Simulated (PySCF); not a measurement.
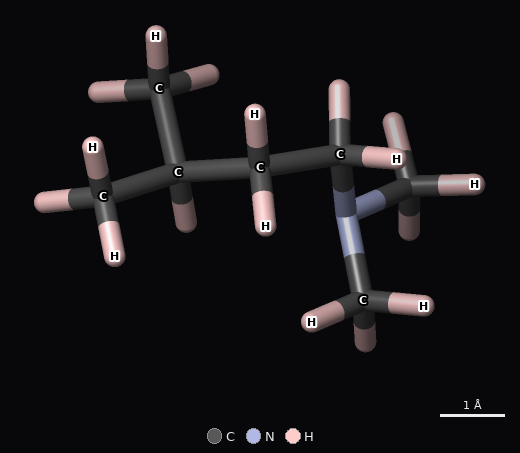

This is the input geometry for a relaxation of C7H17N. The picture is a stick view, seen at a tilt.

The start comes from GFN2-xTB.

Computed with PBE0-D3(BJ)/def2-SVP geometry optimisation, gas phase in PySCF.

```xyz
25

C     1.9004   -1.2879   -0.1265
C     1.4557    0.1627    0.0357
C     2.6522    1.0436    0.3901
C     0.3725    0.3086    1.1092
C    -0.9355   -0.4045    0.7612
N    -1.4122   -0.0914   -0.5761
C    -2.4311   -1.0253   -1.0045
C    -1.8893    1.2708   -0.6865
H     1.0829   -1.9011   -0.4935
H     2.7177   -1.3525   -0.8415
H     2.2442   -1.6923    0.8239
H     1.0352    0.5000   -0.9159
H     2.3498    2.0839    0.4911
H     3.0938    0.7228    1.3319
H     3.4141    0.9835   -0.3837
H     0.7387   -0.0997    2.0545
H     0.1774    1.3709    1.2692
H    -1.6937   -0.1531    1.5269
H    -0.7717   -1.4833    0.8064
H    -2.0303   -2.0379   -0.9757
H    -2.7149   -0.7958   -2.0310
H    -3.3366   -0.9896   -0.3767
H    -2.2106    1.4507   -1.7117
H    -1.0830    1.9625   -0.4553
H    -2.7367    1.4785   -0.0121
```

Q: Predict the outcome.

A: The energy falls by 0.070 eV in 3 geometry steps. Largest force component: 0.72 eV/Å at the start, 0.012 eV/Å at the end. H13 moves most after the best rigid fit: 0.12 Å. By element the largest moves are H 0.12 Å, C 0.07 Å, N 0.05 Å. Near-neighbour distances that change, for instance: C1–H10 1.088 → 1.101 Å, C7–H22 1.102 → 1.115 Å, C5–H18 1.107 → 1.116 Å, N6–C7 1.447 → 1.439 Å. Among the angles between lasting bonds that change: H16–C4–H17 107.3° → 105.2°.

The structure at the end:

```xyz
25

C     1.8691   -1.2556   -0.1857
C     1.4749    0.1975    0.0512
C     2.6825    1.0382    0.4485
C     0.3633    0.3329    1.0934
C    -0.9261   -0.4068    0.7594
N    -1.4433   -0.1209   -0.5617
C    -2.4617   -1.0553   -0.9629
C    -1.8681    1.2444   -0.7299
H     1.0252   -1.8446   -0.5738
H     2.6853   -1.3280   -0.9212
H     2.2194   -1.7305    0.7468
H     1.0759    0.5869   -0.9017
H     2.4103    2.0963    0.5889
H     3.1185    0.6798    1.3964
H     3.4730    0.9944   -0.3169
H     0.7236   -0.0437    2.0674
H     0.1550    1.4044    1.2557
H    -1.6826   -0.1933    1.5517
H    -0.7401   -1.4919    0.8089
H    -2.0743   -2.0845   -0.9102
H    -2.7646   -0.8633   -2.0040
H    -3.3795   -1.0074   -0.3321
H    -2.1887    1.4118   -1.7695
H    -1.0406    1.9391   -0.5255
H    -2.7174    1.5241   -0.0641
```

After the run, drawn alike:

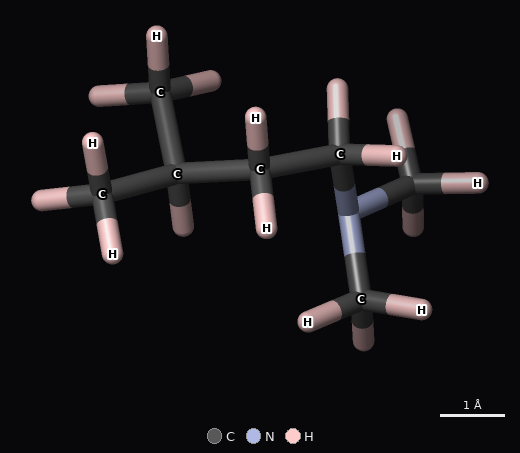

Run time: the PBE0-D3(BJ)/def2-SVP geometry optimisation behind this (25 atoms in its input) took 2.2 min of wall time on one thread (processor not recorded).
